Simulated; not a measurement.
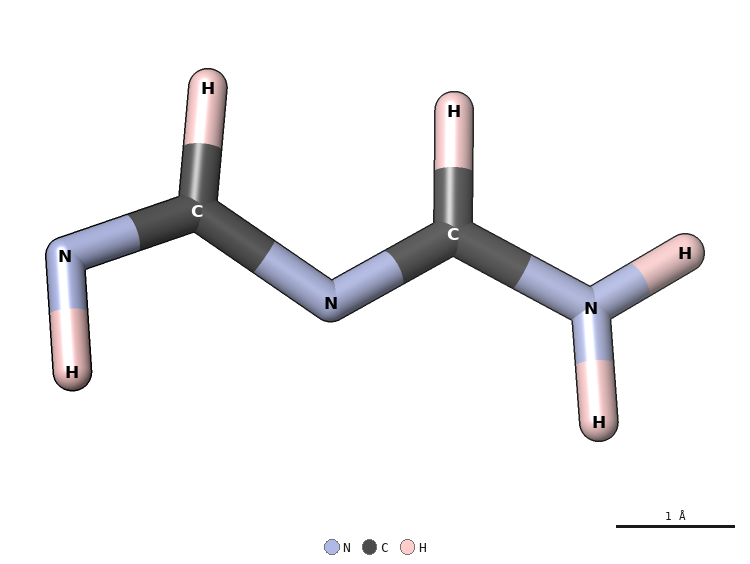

The structure as it stands in the input.

The calculation was set up as follows.

```yaml
crystal:
  periodic: [false, false, false]
  atoms:
    - {symbol: N, position_ang: [-2.362277, 0.857258, 0.846408]}
    - {symbol: C, position_ang: [-1.112465, 0.705028, 0.732222]}
    - {symbol: N, position_ang: [-0.481116, -0.138965, -0.168543]}
    - {symbol: C, position_ang: [0.796499, -0.149725, -0.125132]}
    - {symbol: N, position_ang: [1.540620, -0.915929, -0.935619]}
    - {symbol: H, position_ang: [-2.834984, 0.257761, 0.167418]}
    - {symbol: H, position_ang: [-0.461906, 1.288208, 1.400932]}
    - {symbol: H, position_ang: [1.374976, 0.465244, 0.575982]}
    - {symbol: H, position_ang: [1.082846, -1.509005, -1.606110]}
    - {symbol: H, position_ang: [2.540705, -0.911073, -0.884758]}
basis:
  gaussian: {orbitals: def2-SVP}
hamiltonian: {xc: {name: r2SCAN}, dispersion: rvv10}
md: {timestep: 1 fs, n_steps: 30, ensemble: nvt_langevin, temperature: 300, initial_velocities: maxwell_boltzmann, friction: 0.01, seed: 153}
```

It was started with:

```sh
dft run in.yaml --threads 2 --pin off --events-out ev --progress --plain --max-ram 4352MiB
```

Output (its end):

```
mean field -6614.28059379 eV, -243.0703285014 hartree, gradient 2.4e-5 eV, S^2 0.000000; 0 other end points of the search recorded, 0 dependent functions left out
the calculation of the forces begins
reference -6614.28060254 eV, -243.0703288230 hartree; 19, 19 occupied and 76, 76 virtual orbitals, 1122 factors
1122 factors; their error is unknown
mean field -6614.28059379 eV, -243.0703285014 hartree, gradient 2.4e-5 eV, S^2 0.000000; 1 other end points of the search recorded, 0 dependent functions left out
the calculation of the forces begins
reference -6614.28060254 eV, -243.0703288230 hartree; 19, 19 occupied and 76, 76 virtual orbitals, 1122 factors
md step    30: t =    30.00 fs  T =   144.3 K  F+E_penalty+E_count = -6614.28059379 eV  E_kin = 0.186500 eV  (51 SCF iters)
Total energy: -6614.28060254 eV, -243.0703288230 hartree
Atom 0 at    -2.479231     0.756503     0.707788 Å, force     0.086319     0.164753    -0.018442 eV/Å
Atom 1 at    -1.206672     0.661684     0.720914 Å, force     0.382176     0.535650     0.912268 eV/Å
Atom 2 at    -0.460228     0.023910    -0.227335 Å, force    -0.128495    -0.579558    -1.101160 eV/Å
Atom 3 at     0.799894    -0.148798    -0.096941 Å, force     0.678474     0.099462     1.587687 eV/Å
Atom 4 at     1.505901    -0.970654    -0.914430 Å, force     0.149282    -0.967016    -0.862325 eV/Å
Atom 5 at    -2.793489     0.315305    -0.170701 Å, force    -0.063645    -0.002882     0.103080 eV/Å
Atom 6 at    -0.615944     1.082610     1.594876 Å, force    -0.520014    -0.115700    -0.361940 eV/Å
Atom 7 at     1.389239     0.323199     0.803093 Å, force    -0.555979    -0.722286    -1.354911 eV/Å
Atom 8 at     0.960955    -1.523479    -1.658882 Å, force     1.142936     1.140212     1.643659 eV/Å
Atom 9 at     2.444105    -1.310745    -0.609335 Å, force    -1.171055     0.447366    -0.547915 eV/Å
Dipole moment:     1.038025    -0.519988    -0.302204 e Å
```

The calculation finished and met its thresholds.

Timing: the run behind this (10 atoms in its input) took 1.7 min on 2 threads of Intel Xeon Platinum 8488C. The host was shared with other jobs. The program was a development build.
